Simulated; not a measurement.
# C3HN (SMILES C#CC#N) at 6 levels

Aim: a comparison of 6 runs (HF/6-31G*, HF/def2-SVP, B2GP-PLYP/MINI, BLYP/STO-3G, B3LYP/6-31G*, CAM-B3LYP/def2-TZVP) of C3HN. 

Program for the calculation: unnamed code.

6 further runs of the same task are left out: 1 that didn't finish, 5 set aside as unsound or not needed.

### 1 Starting point

C3HN: 5 atoms, total charge 0, spin state singlet. SMILES: `C#CC#N`. Geometry: relaxed at PBE0-D4/def2-TZVP.

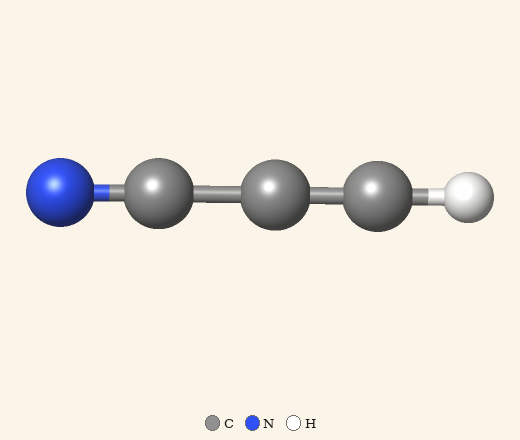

Viewed from a chosen angle; carbon grey, nitrogen blue, hydrogen white.

### 2 Energy and forces at HF/6-31G(d) (spherical functions) (run 1)

in.yaml reads:

```yaml
crystal:
  periodic: [false, false, false]
  atoms:
    - {symbol: C, position_ang: [-0.137800, 1.253000, 0.148800]}
    - {symbol: C, position_ang: [-0.000300, 0.068900, 0.002100]}
    - {symbol: C, position_ang: [0.157500, -1.280600, -0.165000]}
    - {symbol: "N", position_ang: [0.291100, -2.418400, -0.305600]}
    - {symbol: H, position_ang: [-0.260600, 2.303500, 0.278300]}
basis:
  gaussian:
    orbitals: 6-31G_st_-spherical.json
hamiltonian:
  xc: hf
accuracy: high
output: {forces: true, orbitals: {seedname: orbitals}}
```

The basis set 6-31G* is read from a file made from the Basis Set Exchange's data (not shown).

Command:

```sh
$ dft run in.yaml --threads 1 --pin off --max-ram 2610MiB --events-out events.jsonl --progress --plain --runs-dir runs
```

Log:

```text
Warning: RAYON_NUM_THREADS=1 ignored (pool sized by the plan → 1); use --threads N
Functional definition: HF
  name "HF"
  exchange = exact_x
  correlation = 0
1167 factors; integrals over basis functions are off by at most 3.4e-9 eV
mean field evaluation 1: about -4583.7638 eV, gradient 3.0e1 eV
mean field evaluation 2: about -4583.7702 eV, gradient 3.0e1 eV
mean field evaluation 4: about -4586.3289 eV, gradient 3.9e0 eV
mean field evaluation 8: about -4586.3916 eV, gradient 1.4e-1 eV
mean field -4586.39167001 eV, -168.5467851051 hartree, gradient 2.0e-8 eV, S^2 0.000000; 0 other end points of the search recorded, 0 dependent functions left out
the calculation of the forces begins
reference -4586.39167001 eV, -168.5467851051 hartree; 13, 13 occupied and 45, 45 virtual orbitals, 1167 factors
Total energy: -4586.39167001 eV, -168.5467851051 hartree
Atom 0 at    -0.137800     1.253000     0.148800 Å, force     0.167195    -1.472763    -0.184847 eV/Å
Atom 1 at    -0.000300     0.068900     0.002100 Å, force    -0.324268     2.807319     0.347901 eV/Å
Atom 2 at     0.157500    -1.280600    -0.165000 Å, force     0.403627    -3.432663    -0.422985 eV/Å
Atom 3 at     0.291100    -2.418400    -0.305600 Å, force    -0.285530     2.421395     0.298523 eV/Å
Atom 4 at    -0.260600     2.303500     0.278300 Å, force     0.038977    -0.323288    -0.038591 eV/Å
Dipole moment:    -0.100040     0.854607     0.105600 e Å
```

It took 1.2 s on 1 thread of Intel Xeon 6975P-C (Granite Rapids), shared host; peak memory 0.12 GiB.

### 3 Energy and gradient at HF/def2-SVP (run 2)

in.yaml, as its differences from that of step 2:

```diff
@@ -10,3 +10,4 @@
   gaussian:
-    orbitals: 6-31G_st_-spherical.json
+    orbitals: def2-SVP
+output: {forces: true, orbitals: {seedname: orbitals}}
 hamiltonian:
@@ -14,2 +15 @@
 accuracy: high
-output: {forces: true, orbitals: {seedname: orbitals}}
```

Command:

```sh
$ dft run in.yaml --threads 1 --pin off --max-ram 2610MiB --events-out events.jsonl --progress --plain --runs-dir runs
```

Log, shortened:

```text
Warning: RAYON_NUM_THREADS=1 ignored (pool sized by the plan → 1); use --threads N
[... 2 set-up lines as earlier in the session ...]
[...]
1245 factors; integrals over basis functions are off by at most 4.1e-9 eV
[...]
mean field -4582.82210736 eV, -168.4156060971 hartree, gradient 1.5e-8 eV, S^2 0.000000; 0 other end points of the search recorded, 0 dependent functions left out
[...]
reference -4582.82210736 eV, -168.4156060971 hartree; 13, 13 occupied and 48, 48 virtual orbitals, 1245 factors
Total energy: -4582.82210736 eV, -168.4156060971 hartree
Atom 0 at    -0.137800     1.253000     0.148800 Å, force     0.146394    -1.291460    -0.162240 eV/Å
Atom 1 at    -0.000300     0.068900     0.002100 Å, force    -0.298637     2.583466     0.320188 eV/Å
Atom 2 at     0.157500    -1.280600    -0.165000 Å, force     0.472669    -4.021735    -0.495875 eV/Å
Atom 3 at     0.291100    -2.418400    -0.305600 Å, force    -0.315722     2.678742     0.330332 eV/Å
Atom 4 at    -0.260600     2.303500     0.278300 Å, force    -0.004705     0.050987     0.007594 eV/Å
Dipole moment:    -0.098284     0.839924     0.103798 e Å
```

Run time: 1.1 s. Hardware: 1 thread of Intel Xeon 6975P-C (Granite Rapids), shared host; peak memory 0.13 GiB.

### 4 Energy and forces at B2GP-PLYP/MINI (sfX2C, density fitting with def2-universal-jkfit, cc-pVDZ-rifit for correlation) (run 3)

job.yaml reads:

```yaml
crystal:
  periodic: [false, false, false]
  atoms:
    - {symbol: C, position_ang: [-0.137800, 1.253000, 0.148800]}
    - {symbol: C, position_ang: [-0.000300, 0.068900, 0.002100]}
    - {symbol: C, position_ang: [0.157500, -1.280600, -0.165000]}
    - {symbol: "N", position_ang: [0.291100, -2.418400, -0.305600]}
    - {symbol: H, position_ang: [-0.260600, 2.303500, 0.278300]}
basis:
  gaussian:
    orbitals: MINI.json
    fitting: {mean_field: def2-universal-jkfit, correlation: cc-pVDZ-rifit.json}
magnetization: {spin_polarized: false, initial_magnetization: 0}
hamiltonian: {xc: {name: B2GP-PLYP}, pseudopotentials: {relativity: scalar}}
correlation: {electrons: outside_noble_gas}
accuracy: high
output: {forces: true, orbitals: {seedname: orbitals}}
```

The basis set MINI is read from a file made from the Basis Set Exchange's data (not shown).

Command:

```sh
$ dft run job.yaml --threads 1 --pin off --max-ram 2610MiB --events-out events.jsonl --progress --plain --runs-dir runs
```

Log, shortened:

```text
Warning: RAYON_NUM_THREADS=1 ignored (pool sized by the plan → 1); use --threads N
Functional definition: B2GP-PLYP
  name "B2GP-PLYP"
[...]
320 factors; integrals over basis functions are off by at most 8.7e-4 eV
238 factors; integrals over basis functions are off by at most 2.1e-2 eV
[...]
mean field -4566.91424349 eV, -167.8310028824 hartree, gradient 2.8e-8 eV, S^2 0.000000; 0 other end points of the search recorded, 0 dependent functions left out
4 core orbitals not correlated: weight in the atoms' cores, before any rotation towards them, 1.000 or more for the frozen orbitals, at most 0.000 for the correlated occupied ones
reference -4566.91425724 eV, -167.8310033878 hartree; 9, 9 occupied and 8, 8 virtual orbitals, 238 factors
second order -8.02214944 eV of doubles, -0.00000000 eV of singles
[...]
Total energy: -4569.80223103 eV, -167.9371344673 hartree
Relativity: scalar
Atom 0 at    -0.137800     1.253000     0.148800 Å, force    -0.405976     3.499146     0.434516 eV/Å
Atom 1 at    -0.000300     0.068900     0.002100 Å, force     0.363152    -3.144570    -0.389695 eV/Å
Atom 2 at     0.157500    -1.280600    -0.165000 Å, force    -0.958618     8.150569     1.007189 eV/Å
Atom 3 at     0.291100    -2.418400    -0.305600 Å, force     1.614142   -13.757431    -1.700739 eV/Å
Atom 4 at    -0.260600     2.303500     0.278300 Å, force    -0.612700     5.252286     0.648729 eV/Å
Dipole moment:    -0.077816     0.665067     0.082161 e Å
```

Run time: 2.2 s. Hardware: 1 thread of Intel Xeon 6975P-C (Granite Rapids), shared host; peak memory 0.21 GiB.

Runs 4 to 5 aren't shown in full; the table further down has their settings and results.

### 5 Energy and forces at CAM-B3LYP/def2-TZVP (run 6)

molecule.yaml reads:

```yaml
crystal:
  periodic: [false, false, false]
  atoms:
    - {symbol: C, position_ang: [-0.137800, 1.253000, 0.148800]}
    - {symbol: C, position_ang: [-0.000300, 0.068900, 0.002100]}
    - {symbol: C, position_ang: [0.157500, -1.280600, -0.165000]}
    - {symbol: "N", position_ang: [0.291100, -2.418400, -0.305600]}
    - {symbol: H, position_ang: [-0.260600, 2.303500, 0.278300]}
basis:
  gaussian:
    orbitals: def2-TZVP
total_charge: 0
accuracy: high
output:
  forces: true
  orbitals: {seedname: orbitals}
hamiltonian:
  xc: {name: CAM-B3LYP}
```

Command:

```sh
$ dft run molecule.yaml --threads 1 --pin off --max-ram 2610MiB --events-out events.jsonl --progress --plain --runs-dir runs
```

Log, shortened:

```text
Warning: RAYON_NUM_THREADS=1 ignored (pool sized by the plan → 1); use --threads N
Functional definition: CAM-B3LYP
  name "CAM-B3LYP"
[...]
1926 factors; integrals over basis functions are off by at most 3.1e-8 eV
348 factors; integrals over basis functions are off by at most 2.0e-9 eV
[...]
mean field -4613.64998459 eV, -169.5485096896 hartree, gradient 6.9e-8 eV, S^2 0.000000; 0 other end points of the search recorded, 0 dependent functions left out
[...]
reference -4613.65000062 eV, -169.5485102785 hartree; 13, 13 occupied and 117, 117 virtual orbitals, 1926 factors
Total energy: -4613.65000062 eV, -169.5485102785 hartree
Atom 0 at    -0.137800     1.253000     0.148800 Å, force     0.071937    -0.643799    -0.081525 eV/Å
Atom 1 at    -0.000300     0.068900     0.002100 Å, force    -0.106808     0.934243     0.115811 eV/Å
Atom 2 at     0.157500    -1.280600    -0.165000 Å, force     0.121375    -1.025851    -0.125594 eV/Å
Atom 3 at     0.291100    -2.418400    -0.305600 Å, force    -0.093583     0.788029     0.096789 eV/Å
Atom 4 at    -0.260600     2.303500     0.278300 Å, force     0.007079    -0.052622    -0.005481 eV/Å
Dipole moment:    -0.094194     0.804805     0.099447 e Å
```

Run time: 9 s. Hardware: 1 thread of Intel Xeon 6975P-C (Granite Rapids), shared host; peak memory 0.38 GiB.

### 6 The series

```
run                                                                                             level  fitting correlation  frozen core orbitals  energy (Eh)  dipole moment (D)  HOMO energy (eV)  LUMO energy (eV)  wall time
  1                                                                   HF/6-31G* (spherical functions)                    –                     –  -168.546785               4.16            -11.48              2.74      1.2 s
  2                                                                                       HF/def2-SVP                    –                     –  -168.415606               4.09            -11.70              2.46      1.1 s
  3  B2GP-PLYP/MINI (sfX2C, density fitting with def2-universal-jkfit, cc-pVDZ-rifit for correlation)        cc-pVDZ-rifit                     4  -167.937134               3.24            -12.77             -1.08      2.2 s
  4                                                                                       BLYP/STO-3G                    –                     –  -167.332905               2.99             -5.87              0.35     0.93 s
  5                                                                B3LYP/6-31G* (Cartesian functions)                    –                     –  -169.571723               3.81             -8.44             -1.40      2.6 s
  6                                                                               CAM-B3LYP/def2-TZVP                    –                     –  -169.548510               3.92            -10.35             -0.47        9 s
```

### 7 Summary of results

```
                       quantity          value
            run 6: total energy  -169.54851 Eh
           run 6: dipole moment         3.92 D
             run 6: HOMO energy      -10.35 eV
             run 6: LUMO energy       -0.47 eV
           run 6: HOMO–LUMO gap        9.88 eV
run 6: largest force on an atom     1.041 eV/Å
```

In words: The dipole moment (its size) runs from 2.99 D (BLYP/STO-3G) to 4.16 D (HF/6-31G*). The two ends differ in method and basis. The HOMO–LUMO gap runs from 6.22 eV (BLYP/STO-3G) to 14.21 eV (HF/6-31G*). Totals of different functionals can't be ranked against each other. In runs 3, 4 the basis is minimal, so the values are rough. All runs together took 17 s, the longest 9 s.
